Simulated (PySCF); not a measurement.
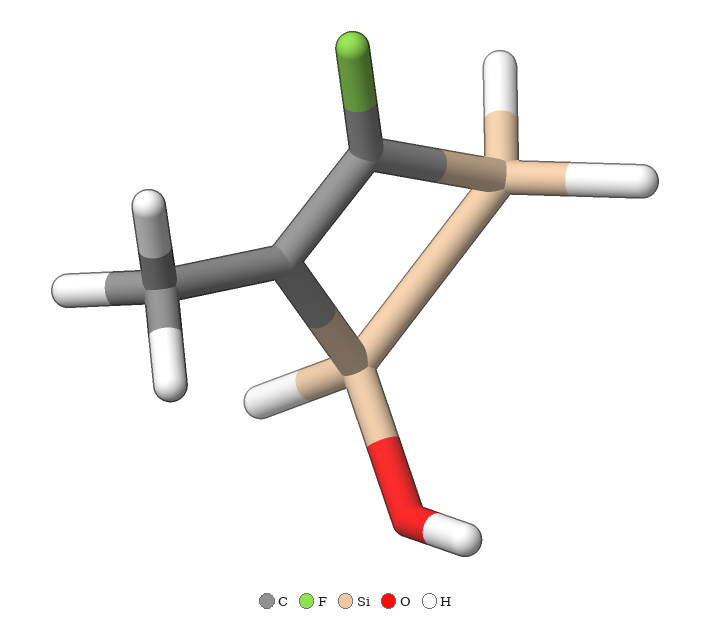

A stick model of a molecule.

Computed geometry: GFN2-xTB optimisation. No frequency run is at hand to confirm it as a minimum.

Question: Which formula does it have?

Answer: C₃H₇FOSi₂, 14 atoms: 3 carbon, 7 hydrogen, 1 fluorine, 1 oxygen and 2 silicon.

Question: Describe its rings.

Answer: Independent rings (smallest set): 1 of 4 members.

Question: Which point group does it belong to?

Answer: C1.

Question: Write the SMILES.

Answer: CC1=C(F)[SiH2][Si@H]1O

Question: Name functional groups in it.

Answer: Among them: alkene, C–F bond, Si–H bond, Si–O bond.

The parts below concern this one geometry. Atoms keep their numbers from picture to picture.

**Geometry**

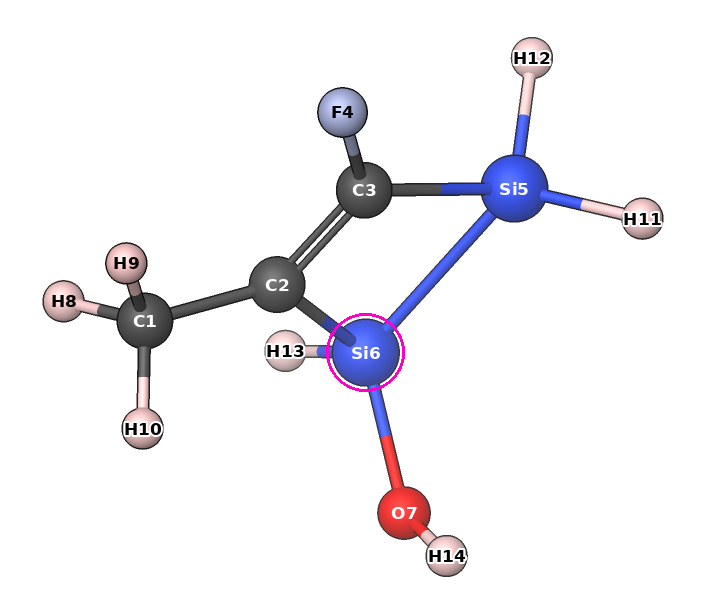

Distant atoms are faded towards the background colour. Circles mark the stereogenic atoms. No frequency run is at hand to confirm it as a minimum.

Question: Assign CIP descriptors.

Answer: Si6: R (priorities Si5 > O7 > C2 > H13).

**Spin–spin coupling**

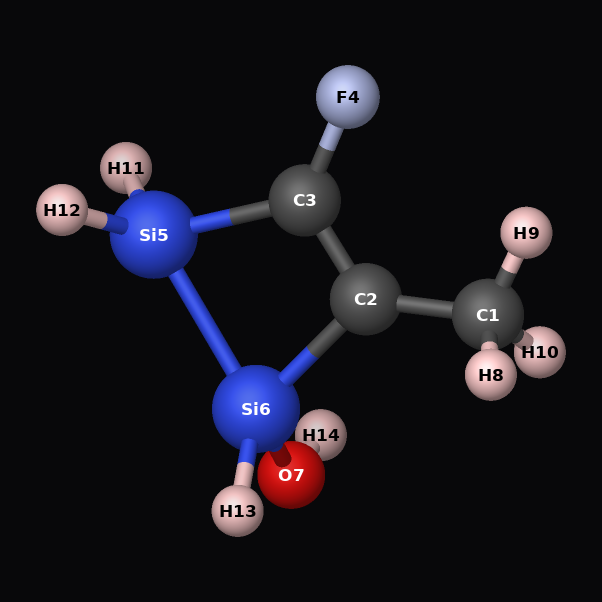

No frequency run is at hand to confirm it as a minimum. Properties computed with B3LYP/pcJ-1 indirect spin-spin coupling, non-relativistic, gas phase (PySCF 2.14.0). Isotopes: 13C, 19F, 1H, 17O, 29Si.

Give the spin–spin coupling constants of these pairs, with the number of bonds between them: Si5/H12, Si6/O7, Si6/H13, C1/Si6, C2/Si5, C2/F4, F4/Si5, Si5/O7, C1/F4, F4/H11, F4/H12, Si5/H14, Si6/H10, Si6/H9.

```
    pair  bonds apart  J (Hz)
Si5, H12            1  −210.0
 Si6, O7            1   −35.8
Si6, H13            1  −272.9
 C1, Si6            2    −2.0
 C2, Si5            2   −35.0
  C2, F4            2   −20.9
 F4, Si5            2   −19.9
 Si5, O7            2     1.6
  C1, F4            3     8.1
 F4, H11            3    −3.8
 F4, H12            3    −3.8
Si5, H14            3     1.6
Si6, H10            3    −2.5
 Si6, H9            3   −13.0
```

Density functionals are unreliable for couplings to fluorine, so those rows may be far off.

**Dipole moment**

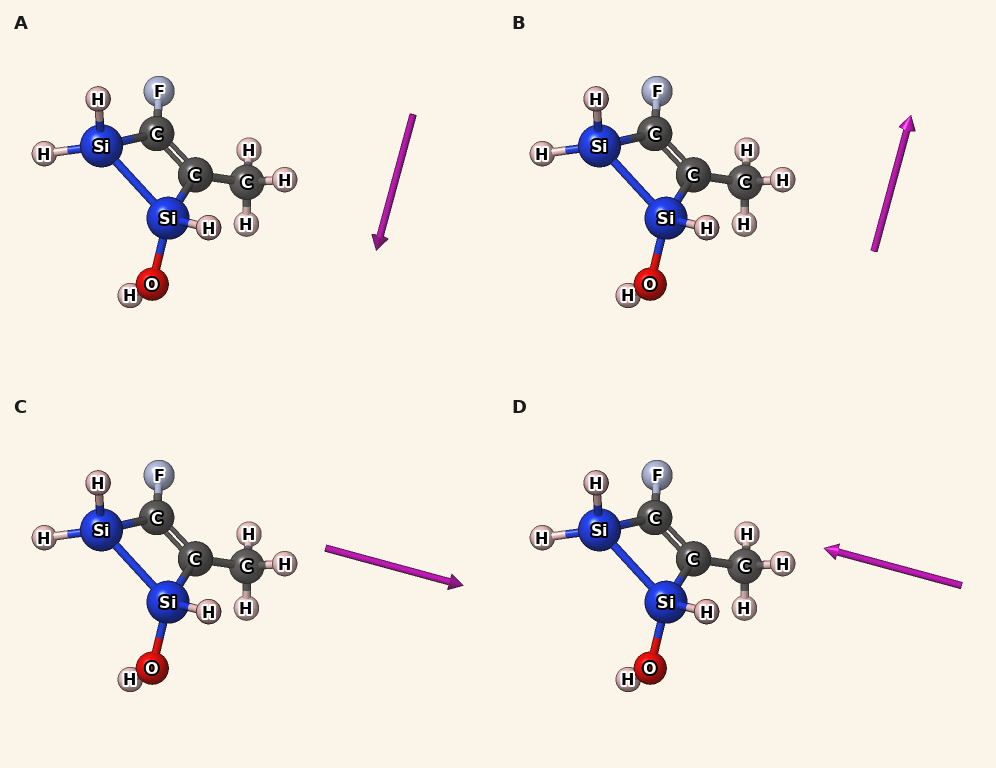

The same molecule four times, each with an arrow. No frequency run is at hand to confirm it as a minimum. Method: B3LYP/pcJ-1, gas phase (PySCF 2.14.0).

Question: Which arrow points along the dipole moment, from the negative to the positive end?

Answer: A. The dipole moment is 1.26 D.

**Quadrupole coupling**

No frequency run is at hand to confirm it as a minimum. Electric field gradients from the ground-state density, B3LYP/pcJ-1 (PySCF 2.14.0), non-relativistic apart from any core potentials.

Give the largest field-gradient component, the quadrupole coupling constant and the asymmetry for 17O at O7 (Q = −25.6 mb).

```
atom  V_zz (a.u.)  e²qQ/h (MHz)     η
  O7        1.489         −8.96  0.45
```

The geometry is semi-empirical. Around Si such bond lengths and angles can be off by a tenth of an ångström or more and by several degrees, and values that hang on the shape move with them.

Cost: the B3LYP/pcJ-1 indirect spin-spin coupling run behind this (14 atoms in its input) needed 91 s on one thread of Arm Neoverse V2, with a peak memory of 1.1 GiB. The host was shared, so the time is rough.
